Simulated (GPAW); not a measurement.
# Core-hole calculation of the Ti K edge in rock-salt (TiN)₁₋ₓ(TiC)ₓ at x = 1

What does the Ti K edge look like in rock-salt (TiN)₁₋ₓ(TiC)ₓ at x = 1?

Main program and level: GPAW 26.7.0; X-ray absorption from dipole matrix elements to empty bands, plane-wave PAW LDA.

## (1) Set-up

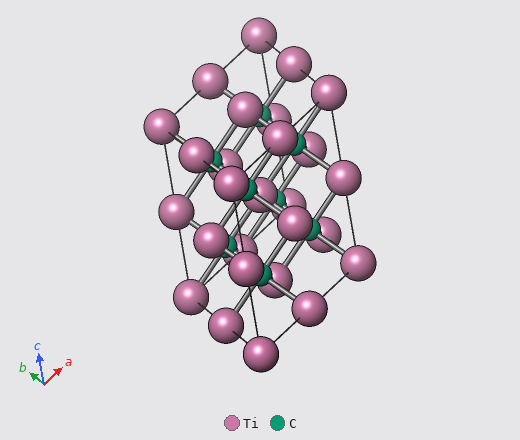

The starting structure, seen slightly off an axis (titanium pink, carbon teal). Bonds to atoms that aren't drawn are left out. Some periodic images of atoms are drawn too.

Structure file:

```cif
data_structure
_symmetry_space_group_name_H-M 'P 1'
_symmetry_Int_Tables_number 1
_cell_length_a 6.1207
_cell_length_b 6.1207
_cell_length_c 6.1207
_cell_angle_alpha 60.000
_cell_angle_beta 60.000
_cell_angle_gamma 60.000
_cell_volume 162.14
loop_
_atom_site_label
_atom_site_type_symbol
_atom_site_fract_x
_atom_site_fract_y
_atom_site_fract_z
_atom_site_occupancy
Ti1 Ti 0.00000 0.00000 0.00000 1
C2 C 0.75000 0.25000 0.25000 1
Ti3 Ti 0.00000 0.00000 0.50000 1
C4 C 0.75000 0.25000 0.75000 1
Ti5 Ti 0.00000 0.50000 0.00000 1
C6 C 0.75000 0.75000 0.25000 1
Ti7 Ti 0.00000 0.50000 0.50000 1
C8 C 0.75000 0.75000 0.75000 1
Ti9 Ti 0.50000 0.00000 0.00000 1
C10 C 0.25000 0.25000 0.25000 1
Ti11 Ti 0.50000 0.00000 0.50000 1
C12 C 0.25000 0.25000 0.75000 1
Ti13 Ti 0.50000 0.50000 0.00000 1
C14 C 0.25000 0.75000 0.25000 1
Ti15 Ti 0.50000 0.50000 0.50000 1
C16 C 0.25000 0.75000 0.75000 1
```

## (2) The field without a hole

A plain self-consistent run shows whether there is a gap, which decides the set-up of the core-hole run.

scf.py reads:

```python
import numpy as np
from ase import Atoms
from ase.parallel import parprint, paropen
from gpaw import GPAW, PW, FermiDirac, Mixer, MixerDif, setup_paths
from gpaw.test import gen
setup_paths.insert(0, '.')
gen('Ti', name='nch1s', xcname='LDA', corehole=(1, 0, 0), write_xml=True)
from gpaw.mpi import world
world.barrier()

atoms = Atoms('TiCTiCTiCTiCTiCTiCTiCTiC',
    cell=[[0, 4.328, 4.328],
     [4.328, 0, 4.328],
     [4.328, 4.328, 0]],
    scaled_positions=[[0, 0, 0],
     [0.75, 0.25, 0.25],
     [0, 0, 0.5],
     [0.75, 0.25, 0.75],
     [0, 0.5, 0],
     [0.75, 0.75, 0.25],
     [1, 0.5, 0.5],
     [0.75, 0.75, 0.75],
     [0.5, 0, 0],
     [0.25, 0.25, 0.25],
     [0.5, 1, 0.5],
     [0.25, 0.25, 0.75],
     [0.5, 0.5, 0],
     [0.25, 0.75, 0.25],
     [0.5, 0.5, 0.5],
     [0.25, 0.75, 0.75]],
    pbc=True)
atoms.calc = calc = GPAW(legacy_gpaw=True, mode=PW(500, force_complex_dtype=True), xc='LDA', setups={0: 'nch1s'},
    kpts={'size': (5, 5, 5), 'gamma': True}, occupations=FermiDirac(0.05),
    charge=0, mixer=Mixer(0.1, 5, 50), maxiter=150,
    convergence={'density': 0.0001, 'eigenstates': 1e-6}, txt='scf.txt')
energy = atoms.get_potential_energy() + calc.get_reference_energy()
ef = calc.get_fermi_level()
out = dict(energy=energy, fermi=ef, forces=atoms.get_forces().tolist())
parprint(f'all-electron energy {energy:.4f} eV, Fermi level {ef:.4f} eV')
ev = np.array([[calc.get_eigenvalues(k, s) for k in range(len(calc.get_ibz_k_points()))] for s in range(calc.get_number_of_spins())])
out['homo'], out['lumo'], out['counts'] = ev[ev < ef].max(), ev[ev > ef].min(), sorted(set((ev < ef).sum((0, 2)).tolist()))
out['filled'] = (ev[:, 0] < ef).sum(1).tolist()
import json
with paropen('out.json', 'w') as f:
    json.dump(out, f)
```

The run is started by

```bash
$ OMP_NUM_THREADS=1 mpirun -n 4 gpaw python scf.py
```

Numbers of over 12 decimals in the logs are rounded to 6 here.

The program printed:

```text
Input parameters:
  convergence: {density: 0.0001,
                eigenstates: 1e-06}
  kpts: {gamma: True,
         size: (5, 5, 5)}
  maxiter: 150
  mixer: {backend: pulay,
          beta: 0.1,
          method: separate,
          nmaxold: 5,
          weight: 50}
  mode: {ecut: 500.0,
         force_complex_dtype: True,
         name: pw}
  occupations: {fixmagmom: False,
                name: fermi-dirac,
                width: 0.05}
  setups: {0: nch1s}

Initialize ...

[... PAW data sets ...]

Reference energy: -193542.012771  # eV

Spin-paired calculation

[... convergence settings ...]
Symmetries present (total): 48
  [... symmetry matrices ...]

125 k-points: 5 x 5 x 5 Monkhorst-Pack grid
10 k-points in the irreducible part of the Brillouin zone
       k-points in crystal coordinates                weights
   0:     0.00000000    0.00000000    0.00000000          1/125
   1:     0.20000000    0.20000000    0.00000000          6/125
   2:     0.20000000    0.20000000    0.20000000          8/125
   3:     0.40000000    0.20000000   -0.20000000         24/125
   4:     0.40000000    0.20000000    0.20000000         12/125
   5:     0.40000000    0.40000000   -0.40000000         24/125
   6:     0.40000000    0.40000000   -0.20000000         12/125
   7:     0.40000000    0.40000000    0.00000000          6/125
   8:     0.40000000    0.40000000    0.20000000         24/125
   9:     0.40000000    0.40000000    0.40000000          8/125

Wave functions: Plane wave expansion
  Cutoff energy: 500.000 eV
  Number of coefficients (min, max): 4083, 4125
  Pulay-stress correction: 0.000000 eV/Ang^3 (de/decut=0.000000)
  Using FFTW library
  Wavefunction extrapolation:
    Improved wavefunction reuse through dual PAW basis

Occupation numbers: Fermi-Dirac:
  width: 0.0500  # eV

Eigensolver
   Davidson(niter=2)

Densities:
  Coarse grid: 32*32*32 grid
  Fine grid: 64*64*64 grid
  Total Charge: 0.000000

Density mixing:
  Method: separate
  Backend: pulay
  Linear mixing parameter: 0.1
  old densities: 5
  Width of damping distribution: 1.1
  Damping of long wavelength oscillations: 50

[... Hamiltonian set-up ...]
Number of atoms: 16
Number of atomic orbitals: 136
Number of bands in calculation: 81
Number of valence electrons: 128
Bands to converge: occupied

... initialized

Initializing position-dependent things.

Density initialized from atomic densities
Creating initial wave functions:
  81 bands from LCAO basis set

                      Ti   C
                    C     Ti
                      C

               C    Ti    C
              Ti   C
                    C
        Ti    C

            Ti
              Ti
       Ti

Atomic positions and initial magnetic moments

Positions:
   0 Ti     0.000000    0.000000    0.000000    ( 0.0000,  0.0000,  0.0000)
   1 C      2.164000    4.328000    4.328000    ( 0.0000,  0.0000,  0.0000)
   2 Ti     2.164000    2.164000    0.000000    ( 0.0000,  0.0000,  0.0000)
   3 C      4.328000    6.492000    4.328000    ( 0.0000,  0.0000,  0.0000)
   4 Ti     2.164000    0.000000    2.164000    ( 0.0000,  0.0000,  0.0000)
   5 C      4.328000    4.328000    6.492000    ( 0.0000,  0.0000,  0.0000)
   6 Ti     4.328000    6.492000    6.492000    ( 0.0000,  0.0000,  0.0000)
[...]
13 C      4.328000    2.164000    4.328000    ( 0.0000,  0.0000,  0.0000)
  14 Ti     4.328000    4.328000    4.328000    ( 0.0000,  0.0000,  0.0000)
  15 C      6.492000    4.328000    4.328000    ( 0.0000,  0.0000,  0.0000)

Unit cell:
           periodic     x           y           z      points  spacing
  1. axis:    yes    0.000000    4.328000    4.328000    32     0.1562
  2. axis:    yes    4.328000    0.000000    4.328000    32     0.1562
  3. axis:    yes    4.328000    4.328000    0.000000    32     0.1562

  Lengths:   6.120716   6.120716   6.120716
  Angles:   60.000000  60.000000  60.000000

Effective grid spacing dv^(1/3) = 0.1704

iter:   1  -173.074279
iter:   2  -160.696951   -0.27  -0.90
iter:   3  -153.973103   +0.53  -1.04
iter:   4  -154.976519   -0.21  -1.63
iter:   5  -156.226308   -0.35  -1.61
iter:   6  -155.105284   -1.39  -1.56
iter:   7  -155.236859   -2.27  -2.19
iter:   8  -155.197326   -2.88  -2.04
iter:   9  -155.076999   -1.83  -2.10
iter:  10  -155.085934   -1.85  -2.53
iter:  11  -155.088703c  -2.94  -3.21
iter:  12  -155.089691c  -3.67  -3.28
iter:  13  -155.089839c  -3.58  -3.33
iter:  14  -155.090170c  -3.94  -3.99
iter:  15  -155.090015c  -4.76  -3.64
iter:  16  -155.089884c  -4.87  -3.77
iter:  17  -155.090038c  -4.86  -3.92
iter:  18  -155.089917c  -5.60  -3.76
iter:  19  -155.089916c  -6.09c -4.15c

Converged after 19 iterations.

Dipole moment: (-0.000000, -0.000000, -0.000000) |e|*Ang

Energy contributions relative to reference atoms: (reference = -193542.012771)

Kinetic:       +119.045932
Potential:     -128.778904
External:        +0.000000
XC:            -145.460018
Entropy (-ST):   -0.021252
Local:           +0.113700
SIC:             +0.000000
--------------------------
Free energy:   -155.100541
Extrapolated:  -155.089916

Showing only first 2 kpts
 Kpt  Band  Eigenvalues  Occupancy
  0    62      9.90823    1.47277
  0    63      9.90824    1.47273
  0    64     10.56259    0.00001
  0    65     10.56259    0.00001

  1    62      9.74772    1.97153
  1    63     10.03948    0.33660
  1    64     10.03949    0.33657
  1    65     10.28652    0.00289

Fermi level: 9.95960

No gap
No difference between direct/indirect transitions

Forces in eV/Ang:
  0 Ti    0.00000   -0.00000   -0.00000
  1 C     0.00000   -0.00000   -0.00000
  2 Ti    0.00000    0.00000    0.00000
  3 C     0.00000   -0.00000   -0.00000
  4 Ti   -0.00000   -0.00000    0.00000
  5 C     0.00000   -0.00000   -0.00000
  6 Ti   -0.00000   -0.00000   -0.00000
[...]
13 C     0.00000    0.00000    0.00000
 14 Ti    0.00000    0.00000    0.00000
 15 C    -0.00000    0.00000    0.00000
Scalar-relativistic atomic LDA calculation for Ti (Titanium, Z=22)
Core hole in 1s state (1s occupation: 2.0)
600 radial gridpoints.
|------------------------------------------------|
|------------------------------------------------|
[... the atom generator's iteration count ...]

Energy contributions:
-------------------------
Kinetic:     +858.169401
XC:           -40.035523
Potential:  -1669.760805
-------------------------
Total:       -851.626927

state      eigenvalue         ekin         rmax
-----------------------------------------------
1s^2.0 :  -178.412898   235.142209        0.046
2s^2.0 :   -19.674824    40.676506        0.270
2p^6.0 :   -16.315972    39.591103        0.219
3s^2.0 :    -2.287902     8.427789        0.869
3p^6.0 :    -1.425558     7.161594        0.900
3d^2.0 :    -0.164024     3.704740        0.977
4s^2.0 :    -0.168799     0.875365        2.882
4p^0.0 :    -0.056429     0.465286        3.811
-----------------------------------------------
(units: Bohr and Hartree)

Generating PAW setup
Kinetic energy of the core from tauc = 793.509929
Cutoffs:
rc(s)=2.400
rc(p)=2.000
rc(d)=2.000
rc(vbar)=1.800
rc(comp)=2.300
rc(nct)=2.400

Kinetic energy of the core states: 789.184048
Charge: 0.0
Core electrons: 10.0
Valence electrons: 12.0
Pseudo-core charge: 0.000001
Shape function alpha=1.890
Pseudo-electron charge 6.382666
state    eigenvalue         norm
--------------------------------
3s(2) :    -2.287902     0.302066
4s(2) :    -0.168799     0.990650
3p(6) :    -1.425558     0.436626
4p(0) :    -0.056429     0.981035
3d(2) :    -0.164024     0.588737
*d    :     0.835976
--------------------------------

Diagonalizing with gridspacing h=0.050

state   all-electron     PAW
-------------------------------
3s:      -2.287902    -2.288205
3p:      -1.425558    -1.426242
3d:      -0.164024    -0.164519
*f:                    0.065395
-------------------------------
all-electron energy -193697.1027 eV, Fermi level 9.9596 eV
```

Elapsed: 33 s, on 4 MPI ranks of Arm Neoverse V2, shared host; peak memory 0.27 GiB; 2.2 min of CPU time.

The mesh shows no gap, so the system is treated as a metal and the core electron is put at the Fermi level (neutral cell).

## (3) Cell without a hole, the energy reference

The photon energy needs a difference of total energies, so the cell and mesh of the coming hole run are first run without a hole.

Edit scf.py of step 2 so:

```diff
@@ -20,3 +20,3 @@
      [0.75, 0.75, 0.25],
-     [1, 0.5, 0.5],
+     [0, 0.5, 0.5],
      [0.75, 0.75, 0.75],
@@ -24,3 +24,3 @@
      [0.25, 0.25, 0.25],
-     [0.5, 1, 0.5],
+     [0.5, 0, 0.5],
      [0.25, 0.25, 0.75],
@@ -32,3 +32,3 @@
 atoms.calc = calc = GPAW(legacy_gpaw=True, mode=PW(500, force_complex_dtype=True), xc='LDA', setups={0: 'nch1s'},
-    kpts={'size': (5, 5, 5), 'gamma': True}, occupations=FermiDirac(0.05),
+    kpts={'size': (5, 5, 5), 'gamma': True}, occupations=FermiDirac(0.1),
     charge=0, mixer=Mixer(0.1, 5, 50), maxiter=150,
```

The program printed:

```text
Input parameters:
  convergence: {density: 0.0001,
                eigenstates: 1e-06}
  kpts: {gamma: True,
         size: (5, 5, 5)}
  maxiter: 150
  mixer: {backend: pulay,
          beta: 0.1,
          method: separate,
          nmaxold: 5,
          weight: 50}
  mode: {ecut: 500.0,
         force_complex_dtype: True,
         name: pw}
  occupations: {fixmagmom: False,
                name: fermi-dirac,
[...]
4s(2) :    -0.168799     0.990650
3p(6) :    -1.425558     0.436626
4p(0) :    -0.056429     0.981035
3d(2) :    -0.164024     0.588737
*d    :     0.835976
--------------------------------

Diagonalizing with gridspacing h=0.050

state   all-electron     PAW
-------------------------------
3s:      -2.287902    -2.288205
3p:      -1.425558    -1.426242
3d:      -0.164024    -0.164519
*f:                    0.065395
-------------------------------
all-electron energy -193697.1020 eV, Fermi level 9.9298 eV
[key lines of the parts left out:]
Converged after 28 iterations.
Dipole moment: (0.000000, 0.000000, 0.000000) |e|*Ang
Free energy:   -155.132322
Fermi level: 9.92981
```

Run time: 43 s. Hardware: 4 MPI ranks; peak memory 0.27 GiB; 2.9 min of CPU time.

Reference energy: -193697.102 eV with the cores included.

(Part 1 of 2 ends here.)

[Banner, clock and machine lines of the logs are left out without a mark of their own.]

[Logs are printed without paths, hosts, clocks, repeated set-up lines and the standing remarks that a program may print on its own settings, such as how far it seeks lower states.]

[Hosts, paths, dates, database ids (printed as entryN), source tags and the programs' standing remarks are cut or masked in the printed files.]

[Lists of maxima count a maximum above −3 eV only where it reaches 4 % of the highest in the window and stands out from its surroundings by 2 % of it (1.5 % where it reaches 55 %); shoulders and weaker maxima are passed over, and of the rest the first, up to two pre-edge ones and the few strongest are named.]
